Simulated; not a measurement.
## Geometry relaxation of SiBr2

SiBr2, computed with CCSD/LANL08, RHF, core potentials LANL08.

The geometry comes from this level: GFN2-xTB. Figures and captions count atoms from 1; the log counts them from 0 in places.

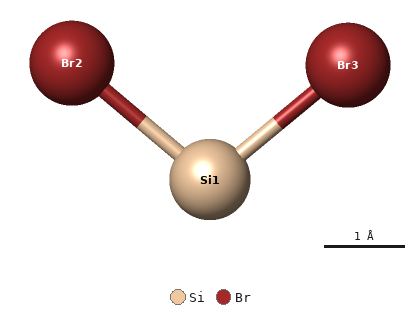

The starting structure (ball-and-stick view, seen on its broad side; atoms are numbered from 1 in the order of the input).

**The input**
```yaml
crystal:
  periodic: [false, false, false]
  atoms:
    - {symbol: Si, position_ang: [0.005490, -0.007080, -0.966190]}
    - {symbol: Br, position_ang: [1.730570, -0.019010, 0.492120]}
    - {symbol: Br, position_ang: [-1.736060, 0.026090, 0.474080]}
basis:
  gaussian:
    orbitals: LANL08.json
    fitting: {mean_field: x2c-jfit}
output: {orbitals: {seedname: orbitals}}
relax:
  max_steps: 60
correlation:
  method: ccsd
  electrons: all
accuracy: low
```

Machine: 1 thread of Arm Neoverse V2, 24 GiB of memory available, shared host.

Run as:
```bash
dft run in.yaml --threads 1 --pin off --max-ram 3480MiB --events-out events.jsonl --progress --plain --runs-dir runs
```

**The program's output**
```
The last accepted step is kept in runs//last_step.txt (removed where the run ends without a failure and the disk answers)
Functional definition: HF
  name "HF"
  exchange = exact_x
  correlation = 0
255 factors; integrals over basis functions are off by at most 1.6e-1 eV
mean field evaluation 1: about -805.1725 eV, gradient 1.4e1 eV
mean field evaluation 2: about -805.9721 eV, gradient 5.5e0 eV
mean field evaluation 4: about -806.1033 eV, gradient 2.9e-1 eV
mean field evaluation 8: about -805.9720 eV, gradient 5.5e0 eV
mean field -806.10476238 eV, -29.6238036199 hartree, gradient 1.5e-6 eV, S^2 0.000000; 0 other end points of the search recorded, 0 dependent functions left out; unrestricted orbitals would lower it
reference -806.10476238 eV, -29.6238036199 hartree; 9, 9 occupied and 27, 27 virtual orbitals, 255 factors
second order -2.99006809 eV of doubles, -0.00000000 eV of singles
cycle   1  -3.32201964 eV  change   -3.3e-1 eV  update   8.9e-2
cycle   2  -3.50221532 eV  change   -1.8e-1 eV  update   2.9e-2
cycle   3  -3.55157181 eV  change   -4.9e-2 eV  update   1.5e-2
cycle   4  -3.54865959 eV  change    2.9e-3 eV  update   4.0e-3
cycle   5  -3.54847165 eV  change    1.9e-4 eV  update   1.1e-3
cycle   6  -3.54851871 eV  change   -4.7e-5 eV  update   2.9e-4
cycle   7  -3.54843976 eV  change    7.9e-5 eV  update   8.5e-5
cycle   8  -3.54846257 eV  change   -2.3e-5 eV  update   3.1e-5
cycle   9  -3.54845550 eV  change    7.1e-6 eV  update   8.9e-6
cycle  10  -3.54845309 eV  change    2.4e-6 eV  update   2.5e-6
the calculation of the forces begins
mean field evaluation 16: about -806.1048 eV, gradient 1.5e-6 eV
relax step   1: F+E_penalty+E_count = -809.65321547 eV  Δ(F+E_penalty+E_count) = +0.000e0 eV  max|allowed force component| = 2.094e0 eV/Å  Δτ_max = 0.0000 Å  (40 SCF iters, accepted)
these checks for a lower state are left out or cut short: starts, cluster_reference, orbital_swaps, neighbouring_geometries, increment
255 factors; integrals over basis functions are off by at most 1.6e-1 eV
mean field -806.25147244 eV, -29.6291951154 hartree, gradient 2.5e-6 eV, S^2 0.000000; 0 other end points of the search recorded, 0 dependent functions left out; unrestricted orbitals would lower it
reference -806.25147244 eV, -29.6291951154 hartree; 9, 9 occupied and 27, 27 virtual orbitals, 255 factors
second order -3.08846028 eV of doubles, -0.00000000 eV of singles
cycle   1  -3.41455317 eV  change   -3.3e-1 eV  update   9.9e-2
cycle   2  -3.60823021 eV  change   -1.9e-1 eV  update   3.2e-2
cycle   3  -3.66842171 eV  change   -6.0e-2 eV  update   1.9e-2
cycle   4  -3.66616840 eV  change    2.3e-3 eV  update   5.0e-3
cycle   5  -3.66572580 eV  change    4.4e-4 eV  update   1.7e-3
cycle   6  -3.66582129 eV  change   -9.5e-5 eV  update   5.6e-4
cycle   7  -3.66567854 eV  change    1.4e-4 eV  update   1.6e-4
cycle   8  -3.66571447 eV  change   -3.6e-5 eV  update   6.0e-5
cycle   9  -3.66570647 eV  change    8.0e-6 eV  update   1.8e-5
cycle  10  -3.66570025 eV  change    6.2e-6 eV  update   4.6e-6
cycle  11  -3.66569919 eV  change    1.1e-6 eV  update   1.5e-6
the calculation of the forces begins
relax step   2: F+E_penalty+E_count = -809.91717163 eV  Δ(F+E_penalty+E_count) = -2.640e-1 eV  max|allowed force component| = 4.841e-1 eV/Å  Δτ_max = 0.1947 Å  (33 SCF iters, accepted)
these checks for a lower state are left out or cut short: starts, cluster_reference, orbital_swaps, neighbouring_geometries, increment
255 factors; integrals over basis functions are off by at most 1.6e-1 eV
mean field -806.25880450 eV, -29.6294645635 hartree, gradient 1.5e-6 eV, S^2 0.000000; 0 other end points of the search recorded, 0 dependent functions left out
reference -806.25880450 eV, -29.6294645635 hartree; 9, 9 occupied and 27, 27 virtual orbitals, 255 factors
second order -3.08665098 eV of doubles, -0.00000000 eV of singles
cycle   1  -3.41508361 eV  change   -3.3e-1 eV  update   1.0e-1
cycle   2  -3.60996045 eV  change   -1.9e-1 eV  update   3.3e-2
cycle   3  -3.67095278 eV  change   -6.1e-2 eV  update   2.0e-2
cycle   4  -3.66855772 eV  change    2.4e-3 eV  update   5.1e-3
cycle   5  -3.66798274 eV  change    5.7e-4 eV  update   1.8e-3
cycle   6  -3.66805240 eV  change   -7.0e-5 eV  update   6.2e-4
cycle   7  -3.66788068 eV  change    1.7e-4 eV  update   1.8e-4
cycle   8  -3.66791724 eV  change   -3.7e-5 eV  update   6.7e-5
cycle   9  -3.66791085 eV  change    6.4e-6 eV  update   2.0e-5
cycle  10  -3.66790391 eV  change    6.9e-6 eV  update   4.9e-6
the calculation of the forces begins
relax step   3: F+E_penalty+E_count = -809.92670841 eV  Δ(F+E_penalty+E_count) = -9.537e-3 eV  max|allowed force component| = 1.499e-1 eV/Å  Δτ_max = 0.0958 Å  (37 SCF iters, accepted)
these checks for a lower state are left out or cut short: starts, cluster_reference, orbital_swaps, neighbouring_geometries, increment
255 factors; integrals over basis functions are off by at most 1.6e-1 eV
mean field evaluation 32: about -806.2588 eV, gradient 1.8e-6 eV
mean field -806.25880473 eV, -29.6294645720 hartree, gradient 1.8e-6 eV, S^2 0.000000; 0 other end points of the search recorded, 0 dependent functions left out; unrestricted orbitals would lower it
reference -806.25880473 eV, -29.6294645720 hartree; 9, 9 occupied and 27, 27 virtual orbitals, 255 factors
second order -3.09531094 eV of doubles, -0.00000000 eV of singles
cycle   1  -3.42240448 eV  change   -3.3e-1 eV  update   1.0e-1
cycle   2  -3.61812512 eV  change   -2.0e-1 eV  update   3.3e-2
cycle   3  -3.67974345 eV  change   -6.2e-2 eV  update   2.0e-2
cycle   4  -3.67747839 eV  change    2.3e-3 eV  update   5.2e-3
cycle   5  -3.67692308 eV  change    5.6e-4 eV  update   1.9e-3
cycle   6  -3.67700607 eV  change   -8.3e-5 eV  update   6.2e-4
cycle   7  -3.67683938 eV  change    1.7e-4 eV  update   1.8e-4
cycle   8  -3.67687629 eV  change   -3.7e-5 eV  update   6.7e-5
cycle   9  -3.67686975 eV  change    6.5e-6 eV  update   2.0e-5
cycle  10  -3.67686245 eV  change    7.3e-6 eV  update   5.0e-6
cycle  11  -3.67686159 eV  change    8.5e-7 eV  update   1.6e-6
the calculation of the forces begins
relax step   4: F+E_penalty+E_count = -809.93566632 eV  Δ(F+E_penalty+E_count) = -8.958e-3 eV  max|allowed force component| = 2.636e-2 eV/Å  Δτ_max = 0.0564 Å  (34 SCF iters, accepted)
these checks for a lower state are left out or cut short: starts, cluster_reference, orbital_swaps, neighbouring_geometries, increment
255 factors; integrals over basis functions are off by at most 1.6e-1 eV
mean field -806.26106846 eV, -29.6295477624 hartree, gradient 1.7e-6 eV, S^2 0.000000; 0 other end points of the search recorded, 0 dependent functions left out
reference -806.26106846 eV, -29.6295477624 hartree; 9, 9 occupied and 27, 27 virtual orbitals, 255 factors
second order -3.09350091 eV of doubles, -0.00000000 eV of singles
cycle   1  -3.42075619 eV  change   -3.3e-1 eV  update   1.0e-1
cycle   2  -3.61623212 eV  change   -2.0e-1 eV  update   3.3e-2
cycle   3  -3.67767268 eV  change   -6.1e-2 eV  update   2.0e-2
cycle   4  -3.67538681 eV  change    2.3e-3 eV  update   5.2e-3
cycle   5  -3.67483419 eV  change    5.5e-4 eV  update   1.9e-3
cycle   6  -3.67491555 eV  change   -8.1e-5 eV  update   6.2e-4
cycle   7  -3.67474913 eV  change    1.7e-4 eV  update   1.8e-4
cycle   8  -3.67478600 eV  change   -3.7e-5 eV  update   6.7e-5
cycle   9  -3.67477920 eV  change    6.8e-6 eV  update   2.0e-5
cycle  10  -3.67477222 eV  change    7.0e-6 eV  update   5.0e-6
cycle  11  -3.67477112 eV  change    1.1e-6 eV  update   1.6e-6
the calculation of the forces begins
relax step   5: F+E_penalty+E_count = -809.93583957 eV  Δ(F+E_penalty+E_count) = -1.732e-4 eV  max|allowed force component| = 3.786e-3 eV/Å  Δτ_max = 0.0063 Å  (31 SCF iters, accepted)
255 factors; integrals over basis functions are off by at most 1.6e-1 eV
mean field -806.26106846 eV, -29.6295477624 hartree, gradient 1.7e-6 eV, S^2 0.000000; 1 other end points of the search recorded, 0 dependent functions left out; unrestricted orbitals would lower it
reference -806.26106846 eV, -29.6295477624 hartree; 9, 9 occupied and 27, 27 virtual orbitals, 255 factors
second order -3.09350091 eV of doubles, -0.00000000 eV of singles
cycle   1  -3.42075619 eV  change   -3.3e-1 eV  update   1.0e-1
cycle   2  -3.61623212 eV  change   -2.0e-1 eV  update   3.3e-2
cycle   3  -3.67767268 eV  change   -6.1e-2 eV  update   2.0e-2
cycle   4  -3.67538681 eV  change    2.3e-3 eV  update   5.2e-3
cycle   5  -3.67483419 eV  change    5.5e-4 eV  update   1.9e-3
cycle   6  -3.67491555 eV  change   -8.1e-5 eV  update   6.2e-4
cycle   7  -3.67474913 eV  change    1.7e-4 eV  update   1.8e-4
cycle   8  -3.67478600 eV  change   -3.7e-5 eV  update   6.7e-5
cycle   9  -3.67477920 eV  change    6.8e-6 eV  update   2.0e-5
cycle  10  -3.67477222 eV  change    7.0e-6 eV  update   5.0e-6
cycle  11  -3.67477111 eV  change    1.1e-6 eV  update   1.6e-6
```

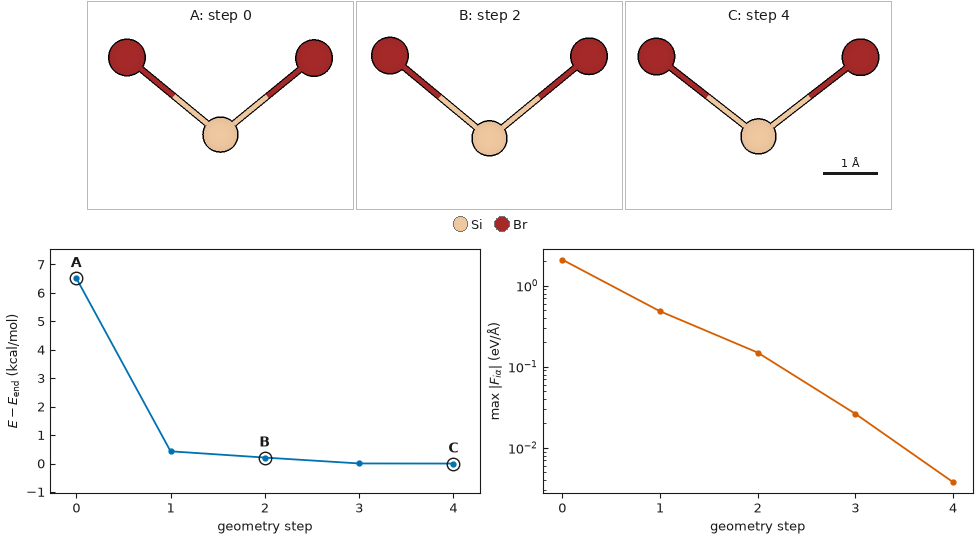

Frames of the relaxation (ball-and-stick view, seen at a tilt) above the curves, on which the letters mark them (the first geometry is step 0 here and step 1 in the log).

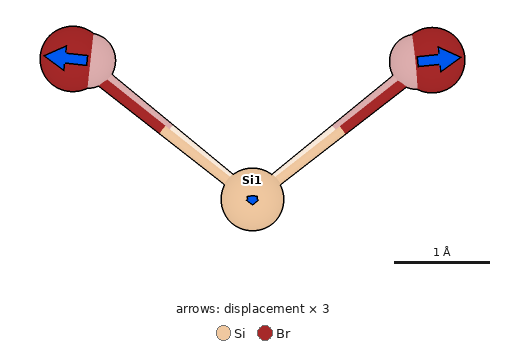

Start (faint) and end (solid) with the displacements as blue arrows, magnified 3 times (ball-and-stick view, seen at a tilt). The two geometries are laid on each other by the best rigid fit. After 4 geometry steps the energy has fallen by 6.52 kcal/mol. Largest force component: 2.1 eV/Å at the start, 0.0038 eV/Å at the end. The largest moves after the best rigid fit, 0.16 Å, are those of Br2 and Br3. By element the largest moves are Br 0.16 Å, Si 0.03 Å. Among the contacts that change: Si1–Br2 2.259 → 2.414 Å. Among the angles that change: Br2–Si1–Br3 100.2° → 103.2°. (Atoms are counted from 1 in the order of the input.)

```
the calculation of the forces begins
Total energy: -809.93583957 eV, -29.7645931100 hartree
Atom 0 at     0.005213    -0.007323    -1.000131 Å, force    -0.000045     0.000007     0.000889 eV/Å
Atom 1 at     1.888809    -0.020944     0.510103 Å, force    -0.003741     0.000046    -0.000448 eV/Å
Atom 2 at    -1.894022     0.028267     0.490038 Å, force     0.003786    -0.000053    -0.000441 eV/Å
Dipole moment:     0.002796    -0.003919    -0.535219 e Å
```

**Trajectory as extended XYZ (Å, eV, eV/Å), 5 frames, from step=1 to step=5**
```
3
Properties=species:S:1:pos:R:3:forces:R:3 step=1 energy=-809.65322
Si    0.0055   -0.0071   -0.9662   -0.0020  -0.0152  -2.0937
Br    1.7306   -0.0190    0.4921    1.6575  -0.0139   1.0613
Br   -1.7361    0.0261    0.4741   -1.6555   0.0291   1.0324
3
Properties=species:S:1:pos:R:3:forces:R:3 step=2 energy=-809.91717
Si    0.0051   -0.0069   -0.9414   -0.0014  -0.0035  -0.4841
Br    1.9250   -0.0216    0.4808    0.0841   0.0007   0.2440
Br   -1.9301    0.0285    0.4605   -0.0828   0.0028   0.2401
3
Properties=species:S:1:pos:R:3:forces:R:3 step=3 energy=-809.92671
Si    0.0055   -0.0076   -1.0371   -0.0020   0.0011   0.1499
Br    1.8420   -0.0202    0.5283    0.1154  -0.0020  -0.0738
Br   -1.8475    0.0278    0.5088   -0.1134   0.0009  -0.0761
3
Properties=species:S:1:pos:R:3:forces:R:3 step=4 energy=-809.93567
Si    0.0052   -0.0073   -0.9969   -0.0004   0.0000   0.0026
Br    1.8949   -0.0210    0.5085   -0.0260   0.0003  -0.0013
Br   -1.9001    0.0283    0.4884    0.0264  -0.0004  -0.0013
3
Properties=species:S:1:pos:R:3:forces:R:3 step=5 energy=-809.93584
Si    0.0052   -0.0073   -1.0001    0.0000   0.0000   0.0009
Br    1.8888   -0.0209    0.5101   -0.0037   0.0000  -0.0004
Br   -1.8940    0.0283    0.4900    0.0038  -0.0001  -0.0004
```

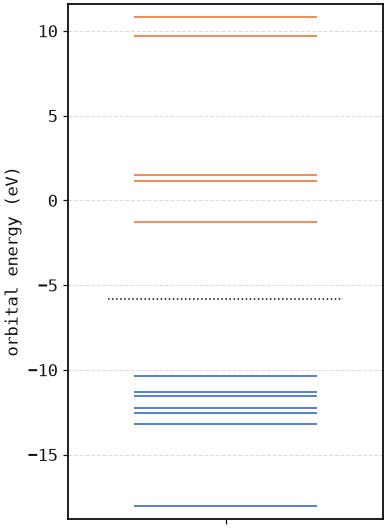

Orbital energies near the frontier (SCF reference); the dotted line parts filled from empty levels, and levels within 0.02 eV of each other stand side by side. Highest filled −10.35 eV, lowest empty −1.30 eV, 9.05 eV apart.

**Key numbers**

- outcome: converged
- total energy: −29.764593 hartree
- SCF energy: −29.629548 hartree
- MP2 energy: −29.743232 hartree
- CCSD energy: −29.764593 hartree
- correlation energy: −0.135045 hartree
- basis functions: 36
- largest force: 0.004 eV/Å
- T1 diagnostic: 0.021
- SCF solution under orbital rotations: stable within restricted orbitals
- HOMO of the SCF reference: −10.35 eV
- LUMO of the SCF reference: −1.30 eV
- wall time: 2.6 s
- peak memory: 0.093 GiB

**Notes**

The input asks for low accuracy.
